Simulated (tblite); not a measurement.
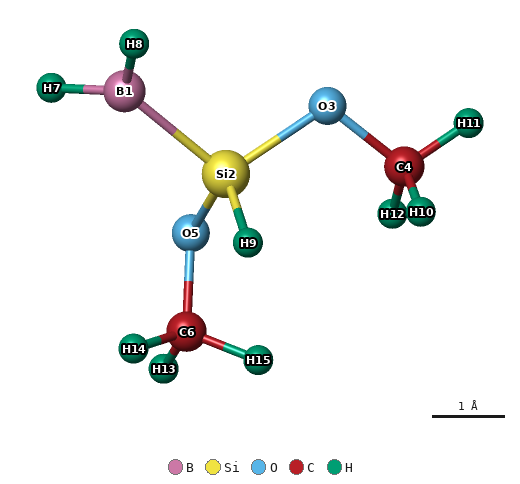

Figure 1. The starting structure (ball-and-stick view, seen at a tilt; atoms are numbered from 1 in the order of the input). Bond lengths as drawn: B–H 1.19 Å, B–Si 1.92 Å, C–H 1.10 to 1.13 Å, C–O 1.39 to 1.40 Å, H–Si 1.49 Å and O–Si 1.73 to 1.74 Å.

## C$_{2}$H$_{9}$BO$_{2}$Si: geometry relaxation (part 1 of 4)

- system: C$_{2}$H$_{9}$BO$_{2}$Si, SMILES B[SiH](OC)OC
- method: GFN2-xTB geometry optimisation, gas phase (tblite 0.8.0)

It belongs to a series of runs on one base structure; here: H on Si replaced by BH2.

What the program printed
```
step      E/eV     max force
  0    -544.05441    2.541
  1    -544.29530    1.590
  2    -544.43598    1.051
  3    -544.46927    0.575
  4    -544.51394    0.423
  5    -544.53713    0.504
  6    -544.56645    0.531
  7    -544.58476    0.504
  8    -544.60096    0.299
  9    -544.60914    0.230
 10    -544.61743    0.295
 11    -544.62652    0.373
 12    -544.63865    0.398
 13    -544.65045    0.294
 14    -544.65832    0.222
 15    -544.66396    0.260
 16    -544.67106    0.259
 17    -544.67871    0.257
 18    -544.68552    0.209
 19    -544.69158    0.182
 20    -544.69754    0.211
 21    -544.70424    0.289
 22    -544.71084    0.229
 23    -544.71489    0.130
 24    -544.71717    0.133
 25    -544.71927    0.167
 26    -544.72113    0.163
 27    -544.72265    0.135
 28    -544.72405    0.107
 29    -544.72575    0.144
 30    -544.72800    0.189
 31    -544.73046    0.160
 32    -544.73242    0.093
 33    -544.73379    0.086
 34    -544.73466    0.075
 35    -544.73528    0.071
 36    -544.73601    0.068
 37    -544.73676    0.068
 38    -544.73730    0.049
 39    -544.73762    0.044
 40    -544.73786    0.050
 41    -544.73814    0.041
 42    -544.73849    0.061
 43    -544.73884    0.055
 44    -544.73915    0.051
 45    -544.73949    0.049
 46    -544.73999    0.089
 47    -544.74081    0.145
 48    -544.74207    0.175
 49    -544.74359    0.146
 50    -544.74482    0.068
 51    -544.74542    0.054
 52    -544.74575    0.055
 53    -544.74608    0.049
 54    -544.74641    0.047
 55    -544.74675    0.047
 56    -544.74714    0.056
 57    -544.74768    0.072
 58    -544.74852    0.087
 59    -544.74964    0.093
 60    -544.75085    0.102
 61    -544.75186    0.104
 62    -544.75292    0.086
 63    -544.75406    0.111
 64    -544.75620    0.120
 65    -544.75876    0.173
 66    -544.76249    0.216
 67    -544.76730    0.188
 68    -544.77237    0.171
 69    -544.76294    0.724
 70    -544.77870    0.187
 71    -544.78154    0.152
 72    -544.78693    0.320
 73    -544.78993    0.097
 74    -544.79102    0.093
 75    -544.79384    0.183
 76    -544.79537    0.115
 77    -544.79774    0.106
 78    -544.80019    0.088
 79    -544.80177    0.178
 80    -544.80352    0.108
 81    -544.80576    0.093
 82    -544.80712    0.093
 83    -544.80813    0.098
 84    -544.80952    0.094
 85    -544.81119    0.120
 86    -544.81309    0.128
 87    -544.81522    0.109
 88    -544.81759    0.085
 89    -544.81905    0.083
 90    -544.81994    0.090
 91    -544.82051    0.066
 92    -544.82086    0.039
 93    -544.82111    0.039
 94    -544.82133    0.038
 95    -544.82158    0.046
 96    -544.82184    0.039
 97    -544.82208    0.040
 98    -544.82228    0.040
 99    -544.82246    0.036
100    -544.82266    0.033
101    -544.82286    0.040
102    -544.82304    0.031
103    -544.82317    0.025
104    -544.82328    0.025
105    -544.82338    0.030
106    -544.82355    0.044
107    -544.82385    0.054
108    -544.82435    0.060
109    -544.82508    0.075
110    -544.82602    0.085
111    -544.82711    0.097
112    -544.82834    0.093
113    -544.82933    0.118
114    -544.83022    0.101
115    -544.83100    0.053
116    -544.83146    0.048
117    -544.83172    0.037
118    -544.83197    0.035
119    -544.83215    0.036
120    -544.83226    0.019
121    -544.83232    0.022
122    -544.83238    0.021
123    -544.83246    0.016
124    -544.83251    0.012
125    -544.83255    0.013
126    -544.83258    0.014
127    -544.83261    0.012
128    -544.83267    0.023
129    -544.83279    0.025
130    -544.83302    0.035
131    -544.83328    0.051
132    -544.83380    0.090
133    -544.83412    0.086
134    -544.83522    0.080
135    -544.83590    0.053
136    -544.83604    0.025
137    -544.83612    0.016
138    -544.83616    0.011
139    -544.83618    0.012
140    -544.83619    0.008
```

Trajectory as extended XYZ (Å, eV, eV/Å), 53 of the 141 frames kept, from step=0 to step=140
```
15
Properties=species:S:1:pos:R:3:forces:R:3 step=0 energy=-544.05441
B    -1.1443    2.2519   -0.4236   -0.2430   0.7370  -0.4850
Si   -0.1611    0.6511   -0.0093    0.7300   0.3790  -1.7190
O     1.4934    0.8463   -0.5103   -2.2560  -0.6510   0.9720
C     2.2441   -0.2180   -0.0315    1.0830  -0.8030   0.3380
O    -0.8668   -0.6933   -0.8346    0.9330   1.1300   1.6450
C    -1.3674   -1.6095    0.0970   -0.3270  -0.9710   0.0710
H    -2.0868    2.2004   -1.1461    0.3540   0.1740   0.4130
H    -0.8194    3.2951    0.0452   -0.2850  -0.4530  -0.2390
H    -0.1941    0.4523    1.4627    0.2230  -0.3500  -0.1280
H     2.2451   -0.2492    1.0948   -0.0390  -0.1110  -0.9230
H     3.2925   -0.0917   -0.3537   -0.3180   0.0330   0.0330
H     1.8895   -1.2002   -0.4363    0.1900   0.6610   0.3860
H    -1.8220   -2.4591   -0.4367    0.1510   0.2450  -0.0150
H    -2.1581   -1.1550    0.7243    0.3980  -0.2270  -0.1350
H    -0.5490   -2.0132    0.7361   -0.5970   0.2070  -0.2140
15
Properties=species:S:1:pos:R:3:forces:R:3 step=3 energy=-544.46927
B    -1.1444    2.2775   -0.4495    0.1420   0.1360  -0.3050
Si   -0.1506    0.6814   -0.0649   -0.2870   0.2930   0.4030
O     1.4232    0.7995   -0.4645    0.2600  -0.1690   0.0270
C     2.2686   -0.2366   -0.0247   -0.0810   0.0530  -0.0610
O    -0.8287   -0.6573   -0.7528    0.0600  -0.1320   0.2780
C    -1.3749   -1.6316    0.1002    0.0280   0.0530   0.0460
H    -2.0797    2.2119   -1.1307   -0.2170   0.1650  -0.0210
H    -0.8338    3.2827    0.0367   -0.1060   0.1840   0.0190
H    -0.1828    0.4363    1.4416    0.0580  -0.0490  -0.3980
H     2.2466   -0.2582    1.0620    0.1210  -0.1740   0.1490
H     3.2883   -0.0831   -0.3592    0.0750   0.2260  -0.1740
H     1.8996   -1.1791   -0.4193    0.0840  -0.2350   0.0310
H    -1.8182   -2.4550   -0.4507    0.0440   0.0420  -0.3370
H    -2.1420   -1.1692    0.7208   -0.0860  -0.1450   0.1260
H    -0.5755   -2.0112    0.7331   -0.0950  -0.2470   0.2200
15
Properties=species:S:1:pos:R:3:forces:R:3 step=5 energy=-544.53713
B    -1.1342    2.2982   -0.4826   -0.1060   0.2780  -0.1640
Si   -0.1690    0.7109   -0.0500    0.4660  -0.1880  -0.0370
O     1.4226    0.7763   -0.4509   -0.2860   0.3500  -0.1210
C     2.2723   -0.2405   -0.0266    0.1470  -0.2180   0.1250
O    -0.8122   -0.6556   -0.7083   -0.0020   0.0500  -0.1510
C    -1.3759   -1.6370    0.1058   -0.0370  -0.1980   0.1630
H    -2.0959    2.2295   -1.1283   -0.1400   0.1610  -0.0730
H    -0.8469    3.2953    0.0353   -0.0650   0.2090  -0.0460
H    -0.1751    0.4278    1.4063   -0.0230   0.0220   0.2060
H     2.2579   -0.2756    1.0646    0.1830  -0.1370   0.0560
H     3.2911   -0.0620   -0.3747   -0.1160   0.1010  -0.0620
H     1.9103   -1.1928   -0.4120    0.1380  -0.1800  -0.0160
H    -1.8123   -2.4482   -0.4820    0.1180   0.1950  -0.1400
H    -2.1456   -1.1859    0.7306   -0.1780  -0.1570   0.1000
H    -0.5914   -2.0324    0.7510   -0.0990  -0.2900   0.1590
15
Properties=species:S:1:pos:R:3:forces:R:3 step=8 energy=-544.60096
B    -1.1313    2.3405   -0.5285   -0.0500  -0.1170   0.1920
Si   -0.1598    0.7307   -0.0446   -0.1270   0.0020  -0.0750
O     1.4209    0.7748   -0.4462    0.2040  -0.1390   0.0640
C     2.2821   -0.2559   -0.0230   -0.0220   0.0840  -0.0660
O    -0.7995   -0.6567   -0.6705   -0.0580  -0.0340   0.1000
C    -1.3788   -1.6548    0.1260   -0.0060   0.0370  -0.0270
H    -2.1275    2.2703   -1.1361    0.1010   0.1230  -0.0410
H    -0.8697    3.3357    0.0237   -0.0400   0.0610  -0.1840
H    -0.1702    0.4235    1.4047   -0.0450   0.1540   0.2520
H     2.2933   -0.3092    1.0714    0.0920   0.0140  -0.1140
H     3.2800   -0.0296   -0.3980   -0.0150  -0.0670   0.0160
H     1.9405   -1.2235   -0.4064    0.0950   0.1190  -0.0290
H    -1.7926   -2.4198   -0.5311    0.0160   0.0060   0.0330
H    -2.1695   -1.2265    0.7498   -0.0360  -0.1420  -0.0630
H    -0.6224   -2.0915    0.7868   -0.1090  -0.1020  -0.0580
15
Properties=species:S:1:pos:R:3:forces:R:3 step=11 energy=-544.62652
B    -1.1397    2.3453   -0.5216   -0.0040  -0.0340   0.0560
Si   -0.1592    0.7335   -0.0444   -0.0260   0.0140   0.3720
O     1.4306    0.7677   -0.4390   -0.2080   0.0400   0.0320
C     2.2896   -0.2567   -0.0271    0.1030  -0.0080  -0.0230
O    -0.8020   -0.6589   -0.6475    0.0340   0.0500   0.0990
C    -1.3830   -1.6632    0.1320   -0.0670  -0.0850  -0.0500
H    -2.1267    2.3038   -1.1464    0.0760  -0.0070  -0.0290
H    -0.8834    3.3622   -0.0072    0.0380  -0.0060  -0.0860
H    -0.1756    0.4473    1.4380   -0.0260   0.2010  -0.1400
H     2.3219   -0.3211    1.0622    0.0250   0.0360   0.0420
H     3.2779   -0.0253   -0.4068    0.2170  -0.0110  -0.0640
H     1.9652   -1.2243   -0.4111   -0.0310  -0.0240  -0.0880
H    -1.7832   -2.4087   -0.5481   -0.0850  -0.1570  -0.0550
H    -2.1883   -1.2623    0.7507   -0.0570  -0.0160  -0.0150
H    -0.6486   -2.1314    0.7944    0.0110   0.0080  -0.0500
15
Properties=species:S:1:pos:R:3:forces:R:3 step=13 energy=-544.65045
B    -1.1490    2.3452   -0.5061    0.0210   0.1610  -0.1410
Si   -0.1663    0.7404   -0.0125    0.1240  -0.0350   0.2640
O     1.4252    0.7573   -0.4244   -0.2510   0.1490   0.0180
C     2.3069   -0.2558   -0.0356    0.0940  -0.0570   0.0160
O    -0.8015   -0.6566   -0.6070    0.0160   0.0270   0.0440
C    -1.3943   -1.6797    0.1322   -0.0990  -0.1680  -0.0090
H    -2.1160    2.3399   -1.1602    0.0000  -0.1790  -0.0370
H    -0.8946    3.3894   -0.0514    0.1410  -0.0320   0.0630
H    -0.1841    0.4941    1.4645   -0.0100   0.1180   0.0060
H     2.3559   -0.3296    1.0524    0.0160   0.0280   0.0550
H     3.2957   -0.0229   -0.4221    0.0860   0.0700  -0.0720
H     1.9901   -1.2233   -0.4245   -0.0570  -0.0610  -0.0810
H    -1.7815   -2.4124   -0.5708   -0.0800  -0.1120  -0.0830
H    -2.2130   -1.3043    0.7481   -0.0750   0.0400  -0.0070
H    -0.6780   -2.1736    0.7954    0.0730   0.0500  -0.0350
15
Properties=species:S:1:pos:R:3:forces:R:3 step=16 energy=-544.67106
B    -1.1482    2.3553   -0.5084    0.1320  -0.0410  -0.0950
Si   -0.1700    0.7448    0.0319   -0.1110   0.0340  -0.1560
O     1.4094    0.7573   -0.4081    0.1870  -0.0730   0.0700
C     2.3229   -0.2549   -0.0436   -0.1050   0.0720  -0.0290
O    -0.8026   -0.6552   -0.5690   -0.0560  -0.0280   0.0580
C    -1.4122   -1.7040    0.1293    0.0090   0.0580   0.0030
H    -2.1065    2.3409   -1.1752    0.0020  -0.1660  -0.0230
H    -0.8830    3.4050   -0.0750    0.1250  -0.0080   0.0660
H    -0.1916    0.5421    1.4951    0.0010   0.0130   0.2590
H     2.3817   -0.3309    1.0470    0.0300  -0.0080  -0.0790
H     3.3132   -0.0133   -0.4400   -0.1820   0.0850  -0.0200
H     2.0019   -1.2226   -0.4426    0.0140   0.0930   0.0120
H    -1.7901   -2.4284   -0.5942    0.0060   0.0490  -0.0010
H    -2.2379   -1.3314    0.7420   -0.0260  -0.0580  -0.0440
H    -0.6914   -2.1968    0.7891   -0.0270  -0.0220  -0.0220
15
Properties=species:S:1:pos:R:3:forces:R:3 step=19 energy=-544.69158
B    -1.1284    2.3665   -0.5299    0.0900  -0.1510   0.0470
Si   -0.1781    0.7508    0.0672   -0.0330   0.0020   0.0580
O     1.4029    0.7569   -0.3809   -0.0360   0.0240   0.0410
C     2.3296   -0.2480   -0.0534   -0.0610   0.0610   0.0030
O    -0.8114   -0.6543   -0.5214   -0.0350   0.0580  -0.0150
C    -1.4322   -1.7272    0.1282    0.0520   0.1130  -0.0030
H    -2.0942    2.3153   -1.1943    0.1420  -0.0240   0.0570
H    -0.8501    3.4183   -0.0919    0.0150  -0.1320  -0.0880
H    -0.1999    0.5987    1.5607   -0.0050  -0.0020  -0.1320
H     2.4163   -0.3354    1.0323    0.0200  -0.0490  -0.0050
H     3.3059    0.0138   -0.4659   -0.0970   0.0850  -0.0490
H     2.0160   -1.2123   -0.4621   -0.0190   0.0410   0.0160
H    -1.7976   -2.4360   -0.6220    0.0740   0.1360   0.0440
H    -2.2721   -1.3709    0.7305   -0.0070  -0.0880   0.0020
H    -0.7111   -2.2282    0.7808   -0.1000  -0.0740   0.0220
15
Properties=species:S:1:pos:R:3:forces:R:3 step=22 energy=-544.71084
B    -1.0946    2.3553   -0.5442   -0.0570  -0.0040   0.0570
Si   -0.1901    0.7585    0.1139    0.1530  -0.0900   0.1440
O     1.3870    0.7593   -0.3415   -0.1550   0.1480   0.0070
C     2.3305   -0.2322   -0.0632    0.0720  -0.0390   0.0340
O    -0.8254   -0.6421   -0.4643   -0.0200   0.0260  -0.0160
C    -1.4471   -1.7377    0.1294   -0.0620  -0.0930   0.0540
H    -2.0563    2.2915   -1.2068    0.0660  -0.0020  -0.0200
H    -0.8154    3.4142   -0.1320    0.0440  -0.0650  -0.0790
H    -0.2102    0.6605    1.6113   -0.0210  -0.0630  -0.1380
H     2.4621   -0.3515    1.0140   -0.0030   0.0040   0.0550
H     3.2820    0.0601   -0.5048    0.0410   0.0740  -0.0530
H     2.0312   -1.1947   -0.4809   -0.0950  -0.0310  -0.0370
H    -1.7903   -2.4181   -0.6514    0.0370   0.0410  -0.1110
H    -2.3131   -1.4339    0.7204   -0.0240   0.0660   0.0620
H    -0.7547   -2.2812    0.7781    0.0240   0.0300   0.0410
15
Properties=species:S:1:pos:R:3:forces:R:3 step=24 energy=-544.71717
B    -1.0828    2.3447   -0.5433   -0.0500  -0.0170   0.0470
Si   -0.1903    0.7551    0.1377    0.0080  -0.0330  -0.0370
O     1.3779    0.7680   -0.3271    0.0710   0.0010   0.0290
C     2.3308   -0.2252   -0.0658    0.0180   0.0030  -0.0130
O    -0.8339   -0.6371   -0.4490   -0.0180  -0.0280   0.0450
C    -1.4546   -1.7421    0.1309   -0.0440  -0.0480   0.0200
H    -2.0361    2.2758   -1.2116   -0.0060   0.0030  -0.0650
H    -0.7961    3.4038   -0.1480    0.0560   0.0270  -0.0470
H    -0.2152    0.6767    1.6212   -0.0120  -0.1170   0.0630
H     2.4742   -0.3542    1.0104   -0.0030   0.0270  -0.0130
H     3.2738    0.0802   -0.5201    0.0050   0.0260  -0.0090
H     2.0271   -1.1866   -0.4894   -0.0580   0.0480  -0.0080
H    -1.7868   -2.4103   -0.6639    0.0100   0.0050  -0.1050
H    -2.3265   -1.4484    0.7190   -0.0090   0.0630   0.0490
H    -0.7656   -2.2925    0.7772    0.0320   0.0400   0.0430
15
Properties=species:S:1:pos:R:3:forces:R:3 step=27 energy=-544.72265
B    -1.0822    2.3346   -0.5357    0.0050   0.0110  -0.0250
Si   -0.1880    0.7475    0.1475   -0.0800   0.0430   0.0150
O     1.3792    0.7769   -0.3166    0.0290  -0.0170   0.0270
C     2.3320   -0.2197   -0.0679   -0.0200   0.0480  -0.0170
O    -0.8417   -0.6376   -0.4400    0.0210  -0.0220   0.0160
C    -1.4629   -1.7478    0.1338    0.0240   0.0500  -0.0260
H    -2.0235    2.2647   -1.2216   -0.0110   0.0120  -0.0270
H    -0.7763    3.3968   -0.1626    0.0190   0.0160  -0.0320
H    -0.2194    0.6649    1.6313    0.0090  -0.1220   0.0570
H     2.4786   -0.3515    1.0078    0.0270   0.0060  -0.0330
H     3.2692    0.0942   -0.5291    0.0080  -0.0380   0.0090
H     2.0141   -1.1751   -0.4950    0.0100   0.0430   0.0000
H    -1.7833   -2.4035   -0.6800   -0.0140   0.0070   0.0730
H    -2.3331   -1.4460    0.7244    0.0210  -0.0380  -0.0280
H    -0.7671   -2.2904    0.7818   -0.0480   0.0000  -0.0080
15
Properties=species:S:1:pos:R:3:forces:R:3 step=30 energy=-544.72800
B    -1.0762    2.3305   -0.5388    0.0150   0.0450  -0.0520
Si   -0.1976    0.7494    0.1761    0.0720  -0.0300   0.1430
O     1.3742    0.7851   -0.2885   -0.1530   0.1110   0.0110
C     2.3354   -0.2055   -0.0749   -0.0020  -0.0140   0.0230
O    -0.8457   -0.6373   -0.4069    0.0540   0.0510  -0.0830
C    -1.4737   -1.7542    0.1355    0.0120  -0.0050   0.0290
H    -2.0058    2.2573   -1.2426    0.0090   0.0180   0.0110
H    -0.7471    3.3981   -0.1987   -0.0120  -0.0050  -0.0280
H    -0.2248    0.6465    1.6657    0.0060  -0.0620  -0.0510
H     2.5049   -0.3535    0.9941    0.0350   0.0050   0.0200
H     3.2634    0.1145   -0.5491    0.0130  -0.0130  -0.0120
H     2.0101   -1.1538   -0.5070    0.0130  -0.0370  -0.0310
H    -1.7800   -2.3914   -0.6973   -0.0340  -0.0340   0.0820
H    -2.3503   -1.4698    0.7236   -0.0330   0.0070  -0.0430
H    -0.7911   -2.3079    0.7869    0.0040  -0.0360  -0.0180
```

Run time: the GFN2-xTB geometry optimisation behind this (15 atoms in its input) needed 1.3 s of wall time on one thread of Arm Neoverse N1, with a peak memory of 0.18 GiB. The host was shared, so the time is rough.
